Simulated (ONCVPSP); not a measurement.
# Hydrogen: generating and testing an ONCV potential

Task: generate the file, and judge it by its errors in other configurations, its logarithmic derivatives, its ghosts and its cutoff.

Program: ONCVPSP 4.0.1.1 (patched build). Reference atom: PBE, scalar-relativistic, spherical and spin-unpolarised. All values are calculated.

### 1 Settings

The settings as typed:

| Property | Result |
| --- | --- |
| element | hydrogen (H, Z = 1) |
| type | optimised norm-conserving Vanderbilt (ONCV) |
| frozen core | none |
| valence charge | 1 |
| reference configuration | 1s1 |
| partial waves | 1s: rc 0.58 bohr, ncon 4, nbas 9, qcut 7.7 1/bohr, 2 projectors, debl 1.6 Ha; p scattering state at 0.09 Ha: rc 0.50 bohr, ncon 4, nbas 7, qcut 10.1 1/bohr, 1 projector |
| local potential | polynomial inside 0.38 bohr (lpopt 3, dvloc0 2 Ha) |
| core correction | not asked for |

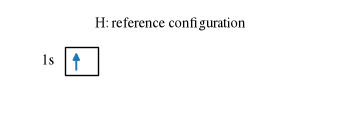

The outer shells as boxes. The arrows follow Hund's rule for the drawing; the calculation itself is spin-unpolarised.

The nodes and maxima of the atom's own shells, from an earlier all-electron run, set the scale for the radii.

All-electron outer shells of the reference configuration (PBE, scalar-relativistic, ld1.x):

```
shell  level (eV)  outermost node (bohr)  outermost maximum (bohr)
   1s       -6.49                      –                      1.03
```

### 2 Generating the potential

File H.dat:

```
# ATOM AND REFERENCE CONFIGURATION
# atsym  z   nc   nv     iexc    psfile
  H 1.00    0    1        4      upf
#
#   n    l    f
    1    0    1.00
#
# PSEUDOPOTENTIAL AND OPTIMIZATION
# lmax
    1
#
#   l,   rc,      ep,       ncon, nbas, qcut
    0    0.58    0.00    4    9    7.70
    1    0.50    0.09    4    7   10.10
#
# LOCAL POTENTIAL
# lloc, lpopt,  rc(5),   dvloc0
    4    3    0.38    2.00
#
# VANDERBILT-KLEINMAN-BYLANDER PROJECTORs
# l, nproj, debl
    0    2    1.60
    1    1    0.30
#
# MODEL CORE CHARGE
# icmod, fcfact, rcfact
    0    0.00    0.00
#
# LOG DERIVATIVE ANALYSIS
# epsh1, epsh2, depsh
   -2.00    5.00    0.02
#
# OUTPUT GRID
# rlmax, drl
    6.00    0.01
#
# TEST CONFIGURATIONS
# ncnf
    1
# nvcnf
#   n    l    f
    1
    1    0    0.50
#
```

The run is started by

```
$ oncvpsp.x < H.dat > H.out
```

What the program wrote to H.out (without the consistency checks and plot data):

```text
ONCVPSP  (Optimized Norm-Conservinng Vanderbilt PSeudopotential)
scalar-relativistic version 4.0.1.1, modified

#   n    l    f        energy (Ha)
    1    0    1.00    -2.3860194E-01

Reference configufation results
  iterations    22
  all-electron total energy (Ha)   -4.58934602D-01

Begin loop to  construct optimized pseudo wave functions
and semi-local pseudopoentials for all angular momenta

   Wellstate for l =  0  n =  2
     eigenvalue =   1.3614
     asymptotic potential =   1.8614
     half-point radius =  2.3245

Calculating optimized projector #   1

 for l=   0

    Fraction of norm inside rc  0.102524
    Optimizing pswf for qcut=   7.70 a_B^-1,  ecut=  29.67 Ha
    Residual kinetic energy error=  1.02D-03 Ha

    Energy error per electron        Cutoff
         Ha          eV             Ha
         0.01000     0.27211       11.35
         0.00100     0.02721       29.88
         0.00010     0.00272      209.71
         0.00001     0.00027      659.86

Calculating optimized projector #   2

 for l=   0

    Fraction of norm inside rc  0.089469
    Optimizing pswf for qcut=   7.70 a_B^-1,  ecut=  29.67 Ha
    Residual kinetic energy error=  1.29D-03 Ha

    Energy error per electron        Cutoff
         Ha          eV             Ha
         0.01000     0.27211       13.68
         0.00100     0.02721       31.92
         0.00010     0.00272      111.81
         0.00001     0.00027      820.60

   Wellstate for l =  1  n =  2
     eigenvalue =   0.0900
     asymptotic potential =   0.5900
     half-point radius = 11.0250

Calculating optimized projector #   1

 for l=   1

    Fraction of norm inside rc  0.000155
    Optimizing pswf for qcut=  10.12 a_B^-1,  ecut=  51.17 Ha
    Residual kinetic energy error=  2.30D-07 Ha

    Energy error per electron        Cutoff
         Ha          eV             Ha
         0.01000     0.27211        0.53
         0.00100     0.02721        1.81
         0.00010     0.00272        5.11
         0.00001     0.00027       13.52

Construct Vanderbilt / Kleinmman-Bylander projectors

B matrix Hermiticity error, ll=   0
   1   2    2.0754E-05

  Orthonormal projector coefficients -1.5048E+02 -2.3753E+00

Pseudoatom total energy   -0.458895

Diagnostic tests using Vanderbilt-Kleinman-Bylander pseudopotentials
  1 or more projectors used as specified by nproj input data

   l    rcore       rmatch      e in        delta e   norm test  slope test

   0   0.5818484   0.5995146  -0.2386019  -0.0000042   1.0000017   1.0000041
   0   0.5818484   0.5995146   1.3613981   0.0000035   1.0000721   1.0000721

   1   0.5010261   0.5162383   0.0900000   0.0000386   1.0000005   1.0000005

 Testing for bound ghosts
   n   l    E NL Schr. Eq   E Basis Diag.   E Cutoff

   1   0       -0.238606        0.375314   1023.37

 Testing for highly-localized positive-energy ghosts
       l    <radius>/rc     E Basis Diag.   E Cutoff

       0        0.885866      558.822945   1023.37  WARNING - GHOST(+)

Test configuration 0

   n   l     f        eae           eps        diff
   1   0  1.0000   -0.23860194   -0.23860613   -4.19D-06

    Total energies and differences
      AE_ref= -4.58934602D-01  AE_tst= -4.58934602D-01  dif=  0.00D+00
      PS_ref= -4.58894552D-01  PS_tst= -4.58894552D-01  dif=  1.94D-15
      PSP excitation error= -1.94D-15

Test configuration 1

   n   l     f        eae           eps        diff
   1   0  0.5000   -0.46601318   -0.46599522    1.80D-05

    Total energies and differences
      AE_ref= -4.58934602D-01  AE_tst= -2.83946893D-01  dif=  1.75D-01
      PS_ref= -4.58894552D-01  PS_tst= -2.83908629D-01  dif=  1.75D-01
      PSP excitation error=  1.79D-06
```

Wall time 3.3 s (1 thread of Neoverse-N1, shared host).

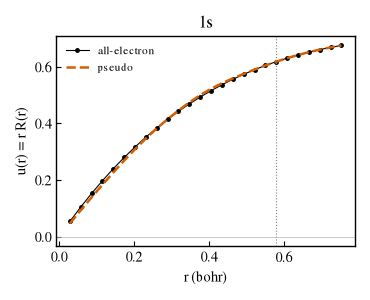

Bound waves of the atom and their pseudo partners (1s), with the matching radii dotted. The curves join 26 sampled radii.

### 3 Transferability, from the output's test configurations

The tests as a table, with energies relative to 1s1.

```tsv
valence configuration	charge	ΔE all-electron (eV)	error AE − PS (meV)
1s0.5	+0.5	4.762	0.0
```

### 4 Logarithmic derivatives

Taken from the files of the generation run. The phase is arctan(r·R′/R) of the radial function R, unwrapped, with energies in Ha. A pole is an energy at which the radial function vanishes at the test radius. The pseudo phase is shifted by a multiple of π to meet the all-electron one at the reference energy. Levels narrower than the energy grid can be missing from the poles. The last column is the largest difference on the grid between −0.5 and +0.5 Ha.

| channel | radius (bohr) | reference (Ha) | poles AE | poles PS | window around the reference with phases within 0.05 rad (Ha) | largest difference near zero (rad) |
| --- | --- | --- | --- | --- | --- | --- |
| s | 0.59 | -0.24 | none | none | the whole range | 0.000 |
| p | 0.51 | 0.09 | none | none | the whole range | 0.000 |

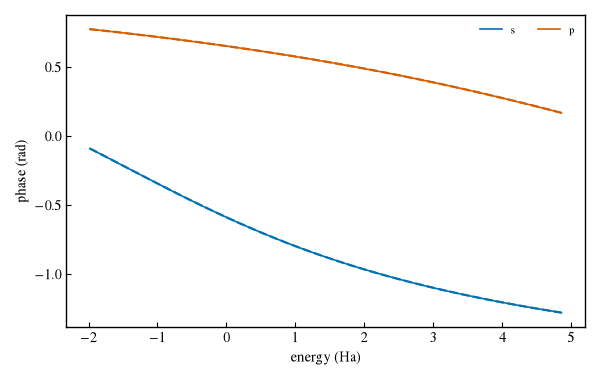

Phases by channel: all-electron solid, pseudo dashed.

### 5 Plane-wave cutoff and ghosts

Read off the output, the cutoffs (Ha) at which the residual kinetic energy of the hardest occupied pseudo-wave falls to 1 and 0.1 mHa per electron: 30 Ha and 210 Ha.

The program's own ghost test: no bound ghost flagged; GHOST(+) flagged for s at 15206.3 eV.

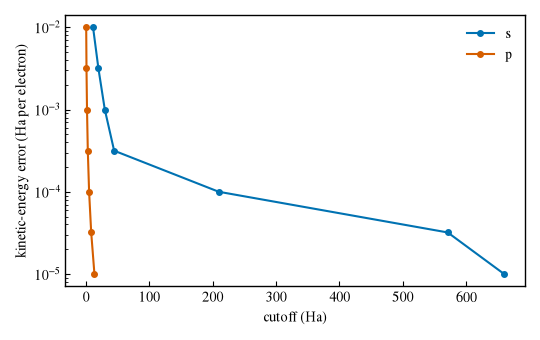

Convergence profile of the first projector's wave in each channel.

### 6 Results

| quantity | value |
| --- | --- |
| cutoffs for 1 and 0.1 mHa per electron, occupied waves | 30 Ha and 210 Ha |
| bound ghosts | none found |
| GHOST(+) flags | s at 15206 eV |
| largest test error (AE − PS) | 0.0 meV, for 1s0.5 |
| largest phase difference near zero energy, channels read | 0.000 rad |

What this shows: By total energies transferability is very good: the largest error is 0.0 meV on 4.8 eV, for 1s0.5. By its cutoff, 30 Ha for the looser tolerance, it is of middling hardness. The tighter tolerance needs 210 Ha, and converged work needs a cutoff nearer that. It is free of bound ghosts as far as tested. Near zero energy the phases of the channels with partial waves agree within 0.001 rad. The program also flags highly localised states, GHOST(+) (s). These are tests on the free atom; a crystal test is still owed.
